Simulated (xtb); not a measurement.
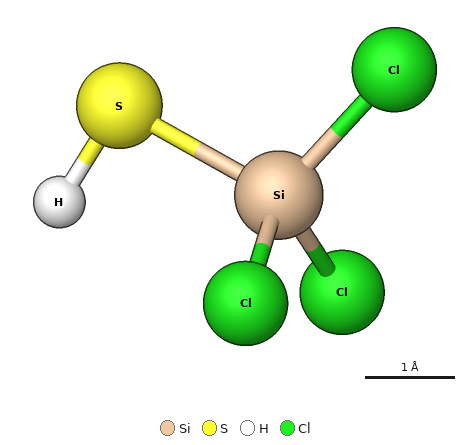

*The input geometry (ball-and-stick view, seen at a tilt).*

SiHSCl3 (charge +1): single-point calculation

System: SiHSCl3 (Si(SH)Cl3), charge +1, multiplicity 2.
Method: GFN-FF (xtb 6.7.1).

The geometry is that of the parent species in another charge or spin state. The geometry comes from this level: GFN2-xTB.

Input file (geo.gen)
```
6 C
 Si S H Cl
   1  1      0.20651000     -0.00927000     -0.42184000
   2  2      0.26238000      0.01861000      1.73707000
   3  3     -1.05228000      0.04918000      1.91599000
   4  4      2.11189000     -0.01881000     -1.04778000
   5  4     -0.76750000      1.61970000     -1.11324000
   6  4     -0.76100000     -1.65942000     -1.07020000
```

Command:
```bash
xtb geo.gen --sp --gff --chrg 1 -u 1 --molden --parallel 1 > xtb.out
```

What the program printed
```
* xtb version 6.7.1
   ID    Z sym.   atoms
    1   14 Si     1
    2   16 S      2
    3    1 H      3
    4   17 Cl     4-6

           -------------------------------------------------
          |                Calculation Setup                |
           -------------------------------------------------

          program call               : xtb geo.gen --sp --gff --chrg 1 -u 1 --molden --parallel 1
          coordinate file            : geo.gen
          omp threads                :                     1

          ==================== Thresholds ====================
          CN  :   150.00000
          rep :   500.00000
          disp:  2500.00000
          HB1 :   250.00000
          HB2 :   450.00000

          Pauling EN used:
          Z : 1  EN :  2.20
          Z :14  EN :  1.90
          Z :16  EN :  2.58
          Z :17  EN :  3.16
          electric field strengths (au): 0.000

           -------------------------------------------------
          |           Force Field Initialization            |
           -------------------------------------------------

          distances ...
          ----------------------------------------
          generating topology and atomic info file ...
          pair mat ...
          computing topology distances matrix with Floyd-Warshall algo ...
          making topology EEQ charges ...
          #fragments for EEQ constrain: 1
          ----------------------------------------
          generating topology and atomic info file ...
          pair mat ...
          computing topology distances matrix with Floyd-Warshall algo ...
          making topology EEQ charges ...
          #fragments for EEQ constrain: 1
          rings ...
          # BATM   6
          # H in HB   1

  atom   neighbors  erfCN metchar sp-hybrid imet pi  qest     coordinates
    1  Si      4    3.49   0.01         3    0    0   0.228    0.390247   -0.017518   -0.797162
    2  S       2    1.92   0.00         3    0    0   0.090    0.495826    0.035168    3.282587
    3  H       1    0.98   0.00         0    0    0   0.177   -1.988521    0.092937    3.620696
    4  Cl      1    0.99   0.00         0    0    0   0.168    3.990894   -0.035546   -1.980017
    5  Cl      1    0.99   0.00         0    0    0   0.168   -1.450365    3.060789   -2.103719
    6  Cl      1    0.99   0.00         0    0    0   0.168   -1.438082   -3.135849   -2.022385

          #atoms :   6
          #bonds :   5
          #angl  :   7
          #tors  :   3
          #nmol  :   1
          #optfrag :   1
           -------------------------------------------------
          |                   G F N - F F                   |
          |          A general generic force-field          |
          |                  Version 1.0.3                  |
           -------------------------------------------------
          Number of HB bonds (bound hydrogen)     7
          Number of HB bonds (unbound hydrogen)   3
          Number of XB bonds                      0

 E+G (total)                   0 d,  0 h,  0 min,  0.000 sec
 distance/D3 list               ...        0 min,  0.000 sec (  1.553%)
 non bonded repulsion           ...        0 min,  0.000 sec (  4.527%)
 dCN                            ...        0 min,  0.000 sec (  2.947%)
 EEQ energy and q               ...        0 min,  0.000 sec ( 16.498%)
 D3                             ...        0 min,  0.000 sec (  8.481%)
 EEQ gradient                   ...        0 min,  0.000 sec (  3.159%)
 bonds                          ...        0 min,  0.000 sec (  9.228%)
 bend and torsion               ...        0 min,  0.000 sec (  9.732%)
 bonded ATM                     ...        0 min,  0.000 sec (  2.842%)
 HB/XB (incl list setup)        ...        0 min,  0.000 sec ( 29.274%)

         :::::::::::::::::::::::::::::::::::::::::::::::::::::
         ::                     SUMMARY                     ::
         :::::::::::::::::::::::::::::::::::::::::::::::::::::
         :: total energy               1.091959832200 Eh    ::
         :: gradient norm              0.062005775494 Eh/a0 ::
         ::.................................................::
         :: bond energy               -0.346369738354 Eh    ::
         :: angle energy               0.015300144935 Eh    ::
         :: torsion energy             0.000000153353 Eh    ::
         :: repulsion energy           0.035452797012 Eh    ::
         :: electrostat energy         1.392833963439 Eh    ::
         :: dispersion energy         -0.005250965927 Eh    ::
         :: HB energy                 -0.000000002246 Eh    ::
         :: XB energy                  0.000000000000 Eh    ::
         :: bonded atm energy         -0.000006520012 Eh    ::
         :: external energy            0.000000000000 Eh    ::
         :: add. restraining           0.000000000000 Eh    ::
         :: total charge               1.000000000000 e     ::
         :::::::::::::::::::::::::::::::::::::::::::::::::::::

           -------------------------------------------------
          |                Property Printout                |
           -------------------------------------------------

molecular dipole:
                 x           y           z       tot (Debye)
 q only:        0.063      -0.007      -0.363       0.936

           -------------------------------------------------
          | TOTAL ENERGY                1.091959832200 Eh   |
          | GRADIENT NORM               0.062005775494 Eh/α |
           -------------------------------------------------
########################################################################
[WARNING] Runtime exception occurred
-1- gfnff_setup: Could not read topology file.
########################################################################

------------------------------------------------------------------------
------------------------------------------------------------------------
 total:
 *  cpu-time:     0 d,  0 h,  0 min,  0.002 sec
 * ratio c/w:     1.000 speedup
 SCF:
 *  cpu-time:     0 d,  0 h,  0 min,  0.000 sec
 * ratio c/w:     0.995 speedup
```

Standard error
```
normal termination of xtb
```

Summary

| quantity | value |
| --- | --- |
| outcome | converged |
| total energy | 1.091960 hartree |
| dispersion energy | −0.005251 hartree |
| hardware | 1 thread of Arm Neoverse V2, 128 GiB of memory available, shared host |
| peak memory | 0.077 GiB |
